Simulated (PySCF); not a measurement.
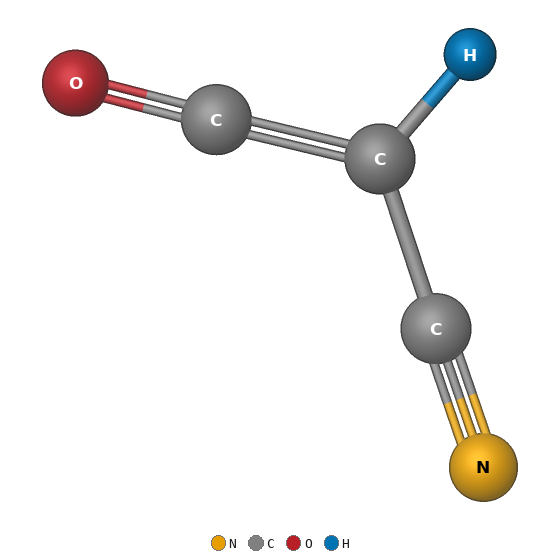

All atoms lie in one plane, which faces the viewer. Computed geometry: PBE0-D3(BJ)/def2-SVP optimisation. No frequency run is at hand to confirm it as a minimum.

**Which symmetry elements does this geometry have?**

It has 1 mirror plane, so the point group is Cs. The group has 2 operations. The geometry is achiral, and symmetry allows a dipole moment.

Timing: the PBE0-D3(BJ)/def2-SVP geometry optimisation behind this (6 atoms in its input) took 8.4 s on one thread of Arm Neoverse V1, with a peak memory of 0.32 GiB. The host was shared with other jobs, which can slow a run.
